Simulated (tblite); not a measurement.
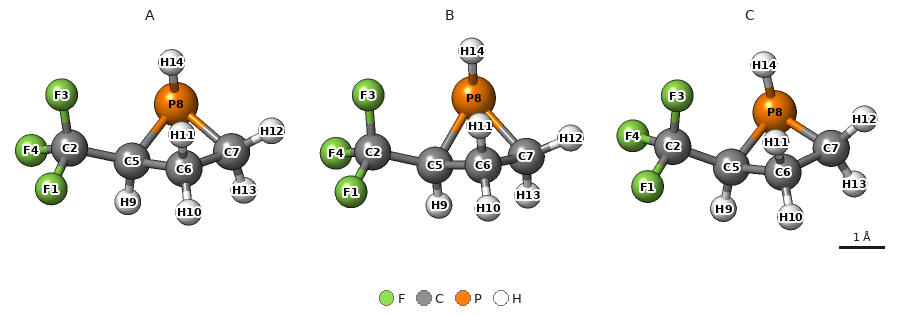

3 geometries from one relaxation of C$_{4}$H$_{6}$F$_{3}$P, in shuffled order. Style: ball-and-stick. Shown face on.

Theory: GFN2-xTB geometry optimisation, gas phase in tblite 0.8.0. 

Order the frames from highest to lowest energy.

Answer. B, A, C. They are steps 0, 16, 77, at +28.6 kcal/mol, +2.18 kcal/mol relative to the last. After 77 geometry steps the energy has fallen by 28.6 kcal/mol. The largest move after the best rigid fit is that of H13, 0.69 Å. By element the largest moves are H 0.69 Å, P 0.51 Å, F 0.44 Å, C 0.24 Å. Among the contacts that change: P8–H14 1.472 → 1.404 Å, C2–F4 1.391 → 1.342 Å, C6–C7 1.505 → 1.535 Å, F1–C2 1.375 → 1.346 Å. Among the angles between lasting bonds that change: C5–P8–H14 107.9° → 93.4°, C7–P8–H14 106.6° → 94.1°, C5–C6–C7 85.8° → 96.0°. Groups turn about C6–C7 by about 25°, C5–C6 by about 25°. Cost: 0.35 s on 1 thread of AMD EPYC 9R14, with other jobs on the host.
